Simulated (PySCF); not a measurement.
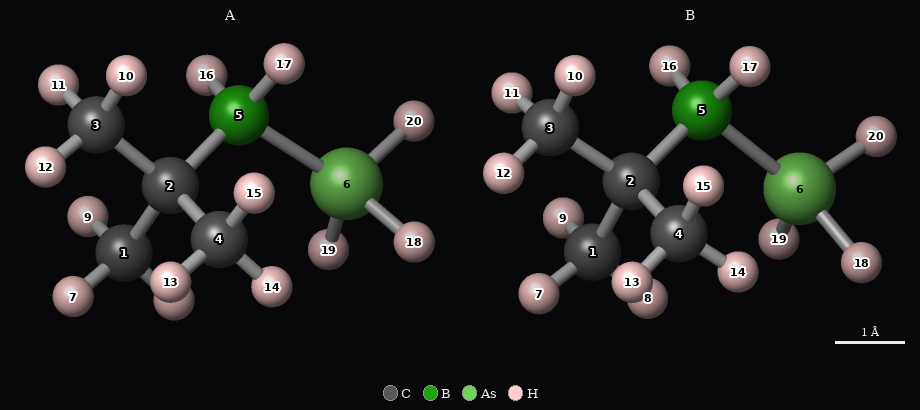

Two geometries of C₄H₁₄AsB, drawn at one scale. One is the start of a relaxation, the other its converged end. A ball-and-stick model, seen from a free direction.

Level of theory: PBE0-D3(BJ)/def2-SVP geometry optimisation, gas phase in PySCF 2.14.0, density-fitted response routines. 

### Which of the two is the end point?

Structure A is the relaxed one. The start comes from GFN2-xTB. The energy falls by 4.13 kcal/mol in 10 geometry steps. Largest force component: 0.77 eV/Å at the start, 0.02 eV/Å at the end. H18 moves most after the best rigid fit: 0.48 Å. Largest moves by element: H 0.48 Å, As 0.13 Å, C 0.13 Å, B 0.11 Å. Among the contacts that change: B5–H16 1.194 → 1.227 Å, B5–As6 2.116 → 2.085 Å, As6–H20 1.481 → 1.508 Å, As6–H18 1.489 → 1.512 Å. Among the angles between lasting bonds that change: B5–As6–H18 128.4° → 121.5°, H18–As6–H19 93.0° → 98.3°, H18–As6–H20 93.2° → 98.6°. The run took about 2.3 core-minutes on a shared host.
